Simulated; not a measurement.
## Simulated STM of butadiene on Mg(0001), bridge site

Aim: Tersoff-Hamann images and vacuum spectra of butadiene on Mg(0001), bridge site.

Program: an electronic-structure code. Level of theory: plane-wave DFT, r2SCAN-D4, built-in PAW, in the first sound run; inputs show where later runs differ. Results are calculated unless marked as measured.

**1. Starting point**

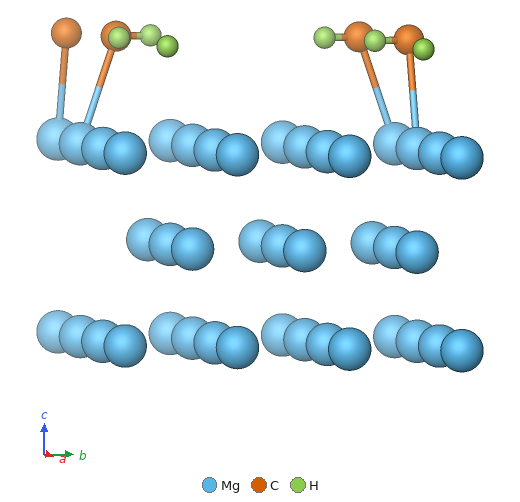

The starting structure, seen from the side, with the c axis up (magnesium blue, carbon orange, hydrogen green). Bonds to atoms that aren't drawn are left out. Some periodic images of atoms are drawn too.

The cell holds 37 atoms: 27 Mg, 4 C and 6 H. Cell: a = 9.630 Å, b = 9.630 Å, c = 25.113 Å, α = 90.0°, β = 90.0°, γ = 60.0°. Vacuum lies along c.

**2. Relaxing the slab**

The structure is relaxed first, because levels and dipoles at a surface follow the positions of the outer atoms.

The input, input.yaml:

```yaml
crystal:
  lattice:
    - [9.63, 0.0, 0.0]
    - [4.815, 8.3398246384, 0.0]
    - [0.0, 0.0, 25.11304]
  atoms:
    - { symbol: Mg, position: [0.0, 0.0, 0.338469576] }
    - { symbol: Mg, position: [0.0, 0.33333333, 0.338469576] }
    - { symbol: Mg, position: [0.0, 0.66666667, 0.338469576] }
    - { symbol: Mg, position: [0.33333333, 0.0, 0.338469576] }
    - { symbol: Mg, position: [0.33333333, 0.33333333, 0.338469576] }
    - { symbol: Mg, position: [0.33333333, 0.66666667, 0.338469576] }
    - { symbol: Mg, position: [0.66666667, 0.0, 0.338469576] }
    - { symbol: Mg, position: [0.66666667, 0.33333333, 0.338469576] }
    - { symbol: Mg, position: [0.66666667, 0.66666667, 0.338469576] }
    - { symbol: Mg, position: [0.22222222, 0.22222222, 0.4422610723] }
    - { symbol: Mg, position: [0.22222222, 0.55555556, 0.4422610723] }
    - { symbol: Mg, position: [0.22222222, 0.88888889, 0.4422610723] }
    - { symbol: Mg, position: [0.55555556, 0.22222222, 0.4422610723] }
    - { symbol: Mg, position: [0.55555556, 0.55555556, 0.4422610723] }
    - { symbol: Mg, position: [0.55555556, 0.88888889, 0.4422610723] }
    - { symbol: Mg, position: [0.88888889, 0.22222222, 0.4422610723] }
    - { symbol: Mg, position: [0.88888889, 0.55555556, 0.4422610723] }
    - { symbol: Mg, position: [0.88888889, 0.88888889, 0.4422610723] }
    - { symbol: Mg, position: [0.0, 0.0, 0.5460525687] }
    - { symbol: Mg, position: [0.0, 0.33333333, 0.5460525687] }
    - { symbol: Mg, position: [0.0, 0.66666667, 0.5460525687] }
    - { symbol: Mg, position: [0.33333333, 0.0, 0.5460525687] }
    - { symbol: Mg, position: [0.33333333, 0.33333333, 0.5460525687] }
    - { symbol: Mg, position: [0.33333333, 0.66666667, 0.5460525687] }
    - { symbol: Mg, position: [0.66666667, 0.0, 0.5460525687] }
    - { symbol: Mg, position: [0.66666667, 0.33333333, 0.5460525687] }
    - { symbol: Mg, position: [0.66666667, 0.66666667, 0.5460525687] }
    - { symbol: C, position: [0.2695727924, 0.1185687045, 0.661530424] }
    - { symbol: C, position: [0.2456821415, 0.9926532654, 0.661530424] }
    - { symbol: C, position: [0.0876511918, 0.0073467346, 0.661530424] }
    - { symbol: C, position: [0.0637605409, 0.8814312955, 0.661530424] }
    - { symbol: H, position: [0.3890508017, 0.1032476206, 0.661530424] }
    - { symbol: H, position: [0.1697516724, 0.2409454933, 0.661530424] }
    - { symbol: H, position: [0.3485006576, 0.8714168639, 0.661530424] }
    - { symbol: H, position: [0.9848326757, 0.1285831361, 0.661530424] }
    - { symbol: H, position: [0.1635816609, 0.7590545067, 0.661530424] }
    - { symbol: H, position: [0.9442825316, 0.8967523794, 0.661530424] }
kpoints:
  mp_grid: { grid: [4, 4, 1] }
hamiltonian:
  xc: r2scan
  dispersion: d4
scf:
  occupations: { method: fermi_dirac, width: 0.1 }
  convergence: { dr2_threshold: 1.0e-08 }
efield:
  axis: 3
  dipole_correction: true
  ramp_position: 0.97
  ramp_width: 0.06
relax:
  f_tol: 0.015
  max_steps: 90
  constraints: [{ sites: [0, 1, 2, 3, 4, 5, 6, 7, 8] }]
output:
  write_potential: true
  write_density: true
  volumetric_format: npy
```

On the command line:

```
$ dft run input.yaml --threads 4 --pin off --max-ram 12288MiB --backend cpu --events-out ev --progress --plain --runs-dir out
```

Numbers of over 12 decimals in the logs are rounded to 6 here.

Output:

```text
Engine: dft, aarch64-unknown-linux-gnu
Pseudopotentials: kind: paw
Pseudopotential: Mg, paw, valence charge 10, recommended cutoff 500 eV (meta_gga), Mg.paw
Pseudopotential: C, paw, valence charge 4, recommended cutoff 500 eV (meta_gga), C.paw
Pseudopotential: H, paw, valence charge 1, recommended cutoff 500 eV (meta_gga), H.paw
Functional definition: r2SCAN
  parameter k0 = 0.174
  parameter k1 = 0.065
  parameter a1 = 4.9479
  exchange = r2scan_x(k0 = k0, k1 = k1, a1 = a1)
  correlation = r2scan_c
Crystal: 37 atoms, lattice volume = 2016.891 Å³
Basis set: ecut = 500 eV, 51241 PW (Γ), exchange–correlation on 288×288×768 points (64 copies of the dense FFT grid, shifted against one another)
Bands: 183, of which v1, the nominal top of the filled ones, is band 146 counted from 1 (145 counted from 0)
Symmetry: 1 space group operations
Space group: P1 (ITA 1), of the structure as read, at distance tolerance 1.3e-4 Å
k-points: 10 of 16 (time reversal used)
Non-local potential: Mg, projectors of the file, l = 0: 3, l = 1: 2, l = 2: 1
Non-local potential: C, projectors of the file, l = 0: 2, l = 1: 2, l = 2: 1
Non-local potential: H, projectors of the file, l = 0: 2, l = 1: 1
PAW form: soft (Blöchl's): semilocal exchange-correlation on the pseudo side does not see the compensation charge
PAW frozen core: Mg, regenerated for the run's functional (the file was generated under x = pbe(κ = 0.804, μ = 0.219515), c = pbe(β = 0.066725))
PAW frozen core: C, regenerated for the run's functional (the file was generated under x = pbe(κ = 0.804, μ = 0.219515), c = pbe(β = 0.066725))
PAW one-centre angular grid: Mg, 302 points (default); XC on 224 Gauss nodes
PAW one-centre angular grid: C, 302 points (default); XC on 239 of its mesh's 2573 points in the sphere
PAW one-centre angular grid: H, 302 points (default); XC on 160 Gauss nodes
Initial density: superposition of atomic densities (neutral atoms: chi_scale 0, normalization atom), corrected by the library's trained network
Initial wavefunctions: pseudopotential atomic-orbital guess
Functional: x = r2scan, c = r2scan; τ floored in thin density (d = 2e-4 eV/Å³)
SCF iter   1: F=—  HF=-53109.937038 eV  |F-HF|=—  |Δ(HF+E_count)|=         —  Δρ=4.54e-3  dr2=4.29e-1  dr2_τ=7.83e-1  ethr=1.77e-3  p=-0.066 e·Å  D=-5.91e-3 V/Å  ΔV_dip=0.15 eV  dr2_dipole=5.91e-2  V_vac-E_F(+/−)=3.99/3.85 eV  ⟨swp⟩=14.0  Hψ=10832  notcnv=0  defer=52
efield: sawtooth ramp at fractional position 0.9700 (set: `efield.ramp_position`, or a place that a band, a saddle search or an elastic batch's reference lends), width 0.0600; the density the first Hamiltonian is built on has a dipole p = -0.066 e·Å; the dipole correction subtracts the counter field D = -5.91e-3 V/Å, which shifts the + side's vacuum level by +0.15 eV against the − side's; the planar-averaged density in the ramp window peaks in size at 2.7e-5 e/Å³
preconditioner: auto → LDOS  [metal: Δε(μ)=0.044 eV  Ē_g=5.818 eV  σ=0.100 eV  W_gap=0.11  n_scr=236 (ndim 8)  ℏωp=6.8 eV  f_vac=0.577  D(μ)=13.33/eV (n_scr^D=50)  β→1.0]
SCF iter   2: F=—  HF=-53109.863229 eV  |F-HF|=—  |Δ(HF+E_count)|=   7.38e-2  Δρ=1.84e-3  dr2=9.47e-2  dr2_τ=3.64e-3  ethr=1.47e-4  p=0.223 e·Å  D=2.00e-2 V/Å  ΔV_dip=-0.50 eV  dr2_dipole=1.93e-2  V_vac-E_F(+/−)=3.34/3.84 eV  ⟨swp⟩=3.9  Hψ=3998  notcnv=0  defer=97
SCF iter   3: F=—  HF=-53109.828959 eV  |F-HF|=—  |Δ(HF+E_count)|=   3.43e-2  Δρ=4.29e-4  dr2=5.32e-3  dr2_τ=1.83e-4  ethr=3.24e-5  p=0.184 e·Å  D=1.65e-2 V/Å  ΔV_dip=-0.41 eV  dr2_dipole=2.01e-7  V_vac-E_F(+/−)=3.44/3.85 eV  ⟨swp⟩=2.0  Hψ=3431  notcnv=0  defer=95
SCF iter   4: F=—  HF=-53109.830513 eV  |F-HF|=—  |Δ(HF+E_count)|=   1.55e-3  Δρ=2.82e-4  dr2=2.16e-3  dr2_τ=2.40e-4  ethr=1.82e-6  p=0.195 e·Å  D=1.75e-2 V/Å  ΔV_dip=-0.44 eV  dr2_dipole=5.07e-5  V_vac-E_F(+/−)=3.41/3.85 eV  ⟨swp⟩=2.6  Hψ=2432  notcnv=0  defer=97
SCF iter   5: F=—  HF=-53109.830071 eV  |F-HF|=—  |Δ(HF+E_count)|=   4.42e-4  Δρ=4.56e-5  dr2=1.03e-4  dr2_τ=3.61e-6  ethr=7.39e-7  p=0.198 e·Å  D=1.78e-2 V/Å  ΔV_dip=-0.45 eV  dr2_dipole=1.57e-5  V_vac-E_F(+/−)=3.41/3.86 eV  ⟨swp⟩=2.0  Hψ=2128  notcnv=0  defer=97
SCF iter   6: F=—  HF=-53109.830096 eV  |F-HF|=—  |Δ(HF+E_count)|=   2.49e-5  Δρ=1.92e-5  dr2=1.05e-5  dr2_τ=1.66e-6  ethr=3.52e-8  p=0.196 e·Å  D=1.76e-2 V/Å  ΔV_dip=-0.44 eV  dr2_dipole=4.45e-9  V_vac-E_F(+/−)=3.41/3.86 eV  ⟨swp⟩=2.0  Hψ=2169  notcnv=0  defer=97
SCF iter   7: F=—  HF=-53109.830525 eV  |F-HF|=—  |Δ(HF+E_count)|=   4.29e-4  Δρ=4.46e-6  dr2=8.20e-7  dr2_τ=3.30e-8  ethr=3.59e-9  p=0.196 e·Å  D=1.76e-2 V/Å  ΔV_dip=-0.44 eV  dr2_dipole=1.76e-7  V_vac-E_F(+/−)=3.41/3.86 eV  ⟨swp⟩=2.1  Hψ=2205  notcnv=0  defer=97
SCF iter   8: F=—  HF=-53109.830525 eV  |F-HF|=—  |Δ(HF+E_count)|=   3.39e-7  Δρ=1.81e-6  dr2=8.81e-8  dr2_τ=8.62e-9  ethr=2.81e-10  p=0.196 e·Å  D=1.76e-2 V/Å  ΔV_dip=-0.44 eV  dr2_dipole=6.10e-10  V_vac-E_F(+/−)=3.41/3.86 eV  ⟨swp⟩=2.0  Hψ=2163  notcnv=0  defer=97
SCF iter   9: F=—  HF=-53109.830525 eV  |F-HF|=—  |Δ(HF+E_count)|=   5.39e-8  Δρ=7.35e-7  dr2=1.67e-8  dr2_τ=1.93e-9  ethr=3.42e-12  p=0.196 e·Å  D=1.76e-2 V/Å  ΔV_dip=-0.44 eV  dr2_dipole=5.47e-10  V_vac-E_F(+/−)=3.41/3.86 eV  ⟨swp⟩=9.2  Hψ=10292  notcnv=0
SCF iter  10: F=-53109.830525 eV  HF=-53109.830525 eV  |F-HF|=2.80e-9  |Δ(HF+E_count)|=  5.75e-10  Δρ=1.92e-7  dr2=9.30e-10  dr2_τ=5.73e-11  ethr=3.42e-12  p=0.196 e·Å  D=1.76e-2 V/Å  ΔV_dip=-0.44 eV  dr2_dipole=1.33e-11  V_vac-E_F(+/−)=3.41/3.86 eV  ⟨swp⟩=8.3  Hψ=8762  notcnv=0
WARN: dispersion: an atom stands within reach of a switch of its C6 between two reference coordination numbers of its element: through that C6 alone, e_disp changes by 0.025 eV or more while the distances to its neighbours run over a stretch of 0.05 Å that contains this geometry (sites counted from 0 in the run's list of atoms or, in a supercell that it derives, in that cell's: here a list of 37) — site 9 (Mg): coordination number 7.763 (about 7.08 to 8.45 with every neighbour 0.05 Å farther or nearer), switch near 7.813 between the references 1.670 (weight 1.00) and 13.956 (weight 0.00), e_disp changing by some 0.03 eV; [rest of the remark cut]
SCF 1 converged in 10 iterations: F = -53109.830525 eV  dr2 = 9.30e-10
  greatest PAW one-centre occupation: 1.000 electrons in one spin orbital (limit 2), on the Mg atom at site 15 (counted from 0), in its partial waves of l = 0
relax step   1: F+E_penalty+E_count = -53109.83052493 eV  Δ(F+E_penalty+E_count) = +0.000e0 eV  max|allowed force component| = 6.065e-1 eV/Å  Δτ_max = 0.0000 Å  (10 SCF iters, accepted)
[...]
WARN: The output density's exchange-correlation potential varies sharply where the density is thin. Do not read a vacuum level from v_tot or v_xc, or from such a field of the output density. On a cell that repeats whose density bears no net charge and no dipole along the vacuum's axis use v_es (v_loc + v_h of the components); under efield.dipole_correction with no amplitude use v_es + v_field, which holds any externa [...]
dispersion: the relaxed geometry stands within reach of a switch of an atom's C6, across which e_disp changes (each atom's share, over what another start of this relaxation can change, on this fixed cell, each atom moved by 0.025 Å at the most, and none along a coordinate that relax.constraints holds: site 9 (Mg), some 0.03 eV, crossed with nearer neighbours; site 10 (Mg), some 0.03 eV, crossed with nearer neighbours [...]
SCF converged after 2 iterations
Free energy (F): -53109.945587 eV
Harris-Foulkes:  -53109.945587 eV  (|F-HF|=6.84e-10)
Internal energy: -53109.499608 eV  (E = F + TS)
E sigma→0 (E₀):  -53109.722598 eV
Entropy (-TS):   -0.445979 eV (-12.053 meV/atom)
Fermi energy:    -0.456981 eV
Dipole field:    D = 0.018031 V/Å  (p = 0.200977 e·Å, saw-weighted, corrected)
Work function:   Φ+ = 3.4060 eV   Φ− = 3.8589 eV
Levels:          The Fermi level and band energies are counted from a zero that moves with the ramp; work functions are not
--- Per-component energies (eV) ---
  E_band       = -11902.994852
  E_kinetic    = 2432.567902
  E_local      = -216685.756820  (includes V_loc(G=0)·N_el)
  E_nonlocal   = 2709.683683
  E_hartree    = 101056.155455
  E_xc         = -939.639066
  E_vxc        = -1352.098101  (∫ρ·V_xc dr)
  E_paw        = -8411.068932  (= ΣΔE_a)
  E_vpaw       = -1212.662117  (= ΣTr[D̂ρ^β])
  E_aug_tail   = -0.002982  (compensation charges beyond the density's cutoff)
  E_vtau       = 87.613288  (kinetic-family band-sum trace: ∫τ·v_τ [+ j·A + Jᵃ·Aᵃ] dr)
  E_efield     = 0.001812  (sawtooth field / dipole correction)
  E_vefield    = 5.350157  (∫n·V_field dr)
  E_ewald      = 66730.567021
  E_disp       = -1.200966  (pairwise vdW)
  E_core_change = -0.806715  (= ΣΔE_core)
  E_smearing   = -0.445979  (= −TS)
  E_closure    = -0.000000  (closes the sum)
  Σ components = -53109.945587   (vs F -53109.945587, Δ=0.00e0)
--- Forces (eV/Å), atoms counted from 1 ---
  atom   1  Mg    -0.00261394    -0.00698682     0.05413161
  atom   2  Mg     0.00161251    -0.00197391     0.00153386
  atom   3  Mg    -0.01170035     0.01460120    -0.03471810
  atom   4  Mg     0.00232418    -0.00854789     0.05446838
  atom   5  Mg    -0.00360213    -0.00356455    -0.02478424
  atom   6  Mg    -0.00137285     0.01517258    -0.01037909
  atom   7  Mg     0.00005199    -0.01895065    -0.00453859
  atom   8  Mg     0.00085815    -0.01060021    -0.02296696
  atom   9  Mg     0.01407873     0.02082087    -0.03328419
  atom  10  Mg     0.00000624    -0.00425579    -0.00239361
  atom  11  Mg    -0.00824914    -0.00428966    -0.00030491
  atom  12  Mg    -0.00090035     0.01378200     0.00760166
  atom  13  Mg    -0.00031264    -0.01003646    -0.00015820
  atom  14  Mg     0.00724783    -0.00285584    -0.00050294
  atom  15  Mg     0.00488811     0.00742373     0.00199852
  atom  16  Mg    -0.00045953    -0.00442716     0.00408811
  atom  17  Mg     0.00080355     0.00055414     0.00319139
  atom  18  Mg    -0.00412855     0.00615049    -0.00149742
  atom  19  Mg    -0.00733509     0.00127000     0.01227044
  atom  20  Mg     0.00243881     0.01198701    -0.01334059
  atom  21  Mg    -0.00368759    -0.00197084     0.00470903
  atom  22  Mg     0.00884571    -0.00026921     0.01098474
  atom  23  Mg     0.00136272    -0.00199770     0.00374232
  atom  24  Mg    -0.00299832    -0.00903419    -0.00181706
  atom  25  Mg    -0.00111338     0.00259576    -0.00398828
  atom  26  Mg    -0.00344137     0.00162275    -0.00112836
  atom  27  Mg     0.00719497    -0.00537561     0.00035927
  atom  28  C     -0.01408689     0.00344614    -0.00435884
  atom  29  C      0.01159384    -0.00062134    -0.00020904
  atom  30  C     -0.00899004     0.00260612    -0.00017843
  atom  31  C      0.01346538    -0.00437292    -0.00451411
  atom  32  H      0.00186284    -0.00306330     0.00067419
  atom  33  H      0.00076396     0.00649787     0.00106941
  atom  34  H     -0.00359029    -0.00832945     0.00134061
  atom  35  H      0.00352433     0.00738235     0.00124451
  atom  36  H     -0.00166828    -0.00639068     0.00099072
  atom  37  H     -0.00266428     0.00200826     0.00067952
  max |Σ_I F_I| component: 1.54e-5 eV/Å
--- Band table (eV; the first three rows and the last of 10) ---
  k-point 0: bands = [... 142 lower, -0.7126, -0.6310, -0.6286, -0.4115, -0.4021, 0.1673, 0.2447, 0.3817, ... 33 higher]
  k-point 1: bands = [... 142 lower, -0.7905, -0.7596, -0.7067, -0.4788, -0.4751, -0.1605, 0.1915, 0.3824, ... 33 higher]
  k-point 2: bands = [... 142 lower, -0.8879, -0.7447, -0.3926, -0.3249, -0.3162, -0.3064, -0.3014, 0.2368, ... 33 higher]
  k-point 9: bands = [... 142 lower, -0.8307, -0.7386, -0.3737, -0.3499, -0.3224, -0.3091, -0.3024, 0.2052, ... 33 higher]
--- Relaxed structure (23 steps of the walk, 19 accepted, 0 SCFs on fresh bases) ---
  F+E_penalty+E_count = -53109.94558688 eV   max|allowed force component| = 1.408e-2 eV/Å
  atoms:
    - { symbol: Mg, position: [0.0, 0.0, 0.338469576] }
    - { symbol: Mg, position: [0.0, 0.33333333, 0.338469576] }
    - { symbol: Mg, position: [5.551115123125783e-17, 0.66666667, 0.338469576] }
    - { symbol: Mg, position: [0.33333333, 0.0, 0.338469576] }
    - { symbol: Mg, position: [0.333333, 0.33333333, 0.338469576] }
    - { symbol: Mg, position: [0.333333, 0.66666667, 0.338469576] }
    - { symbol: Mg, position: [0.666667, 0.0, 0.338469576] }
    - { symbol: Mg, position: [0.666667, 0.33333333, 0.338469576] }
    - { symbol: Mg, position: [0.666667, 0.66666667, 0.338469576] }
    - { symbol: Mg, position: [0.223402, 0.220654, 0.442399] }
    - { symbol: Mg, position: [0.221695, 0.555507, 0.441864] }
    - { symbol: Mg, position: [0.221223, 0.890930, 0.443501] }
    - { symbol: Mg, position: [0.555444, 0.222322, 0.442077] }
    - { symbol: Mg, position: [0.556397, 0.555330, 0.441903] }
    - { symbol: Mg, position: [0.554148, 0.889349, 0.442592] }
    - { symbol: Mg, position: [0.889237, 0.220553, 0.442394] }
    - { symbol: Mg, position: [0.888474, 0.556414, 0.442039] }
    - { symbol: Mg, position: [0.889674, 0.889380, 0.442508] }
    - { symbol: Mg, position: [-0.00143668, -0.000339648, 0.549239] }
    - { symbol: Mg, position: [-0.00106662, 0.334980, 0.544217] }
    - { symbol: Mg, position: [5.242206385547288e-5, 0.666150, 0.546045] }
    - { symbol: Mg, position: [0.334569, 0.000353588, 0.549234] }
    - { symbol: Mg, position: [0.332917, 0.333930, 0.546011] }
    - { symbol: Mg, position: [0.334741, 0.664350, 0.544391] }
    - { symbol: Mg, position: [0.666818, -0.000436014, 0.545241] }
    - { symbol: Mg, position: [0.666251, 0.334034, 0.546087] }
    - { symbol: Mg, position: [0.667183, 0.666118, 0.546173] }
    - { symbol: C, position: [0.342642, 0.026631, 0.670523] }
    - { symbol: C, position: [0.252587, 0.955533, 0.670408] }
    - { symbol: C, position: [0.079921, 0.041305, 0.670276] }
    - { symbol: C, position: [-0.010186, 0.970259, 0.670163] }
    - { symbol: H, position: [0.472144, -0.042671, 0.671787] }
    - { symbol: H, position: [0.287932, 0.156004, 0.671626] }
    - { symbol: H, position: [0.311523, 0.825379, 0.670030] }
    - { symbol: H, position: [1.020997, 0.171462, 0.669867] }
    - { symbol: H, position: [0.044449, 0.840894, 0.671333] }
    - { symbol: H, position: [0.860292, 1.039621, 0.671238] }
```

The job ended after 70 min (4 threads of Arm Neoverse V2, shared host; peak memory 11 GiB; 4.6 h of CPU time).

Step by step (22 of 23):

```tsv
step	energy less that of the first step (eV)	largest force component (eV/Å)
1	0.0000	0.6065
2	0.0967	1.7286
3	0.0363	1.7304
4	-0.0173	0.4627
5	-0.0395	1.0596
6	-0.0472	0.9174
7	-0.0607	0.1694
8	-0.0715	0.2578
9	-0.0873	0.1633
10	-0.0914	0.1284
11	-0.0960	0.0975
13	-0.0391	1.9353
14	-0.1050	0.0869
15	-0.1073	0.3211
16	-0.1104	0.1343
17	-0.1120	0.0657
18	-0.1128	0.0432
19	-0.1135	0.0328
20	-0.1142	0.0269
21	-0.1145	0.0207
22	-0.1117	0.5620
23	-0.1151	0.0141
```

Relaxation steps 2, 3, 13, 22 were tried and not accepted.

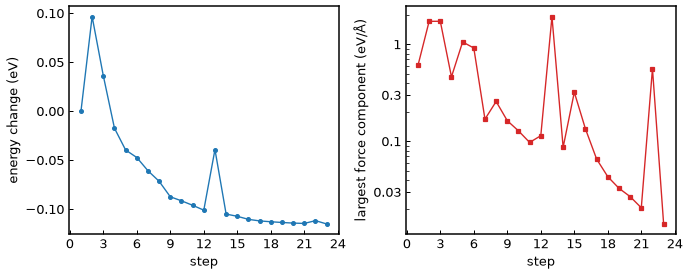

Energy and largest force along the relaxation.

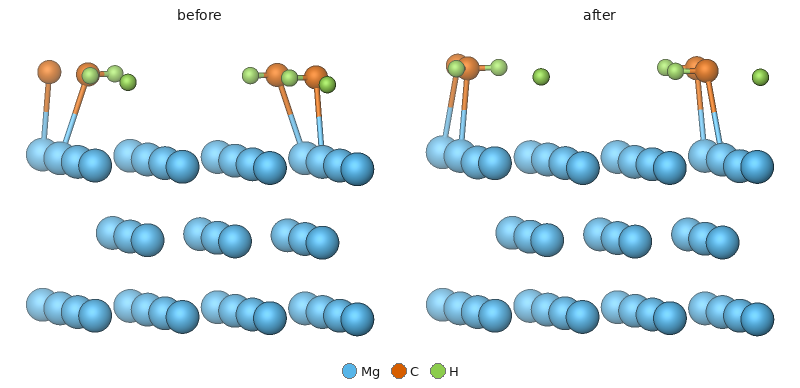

Before and after, at one scale. Bonds to atoms that aren't drawn are left out.

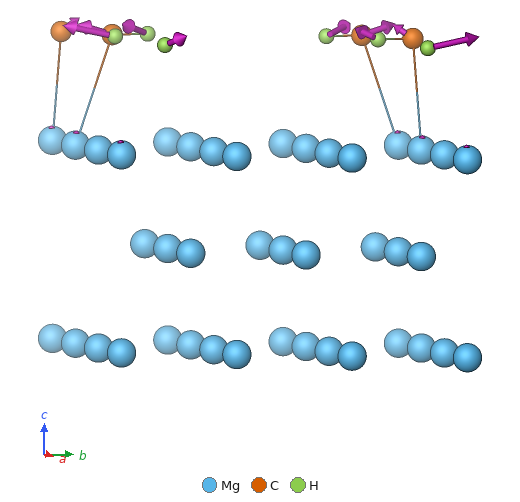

Displacements in the relaxation, scaled; the longest in the cell stands for 1.25 Å. Bonds to atoms that aren't drawn are left out. Some periodic images of atoms are drawn too.

The atoms that moved most (Å):

```tsv
atom	dx	dy	dz	length
H32	0.098	-1.217	0.258	1.248
H37	-0.121	1.191	0.244	1.222
H33	0.729	-0.708	0.254	1.048
H36	-0.753	0.683	0.246	1.046
C28	0.261	-0.767	0.226	0.841
C31	-0.284	0.741	0.217	0.823
H34	-0.578	-0.384	0.213	0.726
H35	0.555	0.358	0.209	0.692
```

This step gave:

- energy at zero smearing: -53109.7226 eV
- work function, upper face: 3.406 eV
- work function, lower face: 3.859 eV
- dipole along the normal: 0.2010 e·Å
- step between the vacuum levels: -0.4528 eV

The relaxation took 23 steps and lowered the energy by 0.12 eV; the largest force on the free atoms ends at 0.014 eV/Å.

The work function of the upper face is 3.41 eV.

(Part 1 of 3 ends here.)

[Logs are printed without paths, hosts, clocks, repeated set-up lines and the standing remarks that a program may print on its own settings, such as how far it seeks lower states.]

[Hosts, paths, dates, database ids (printed as entryN), source tags and the programs' standing remarks are cut or masked in the printed files.]
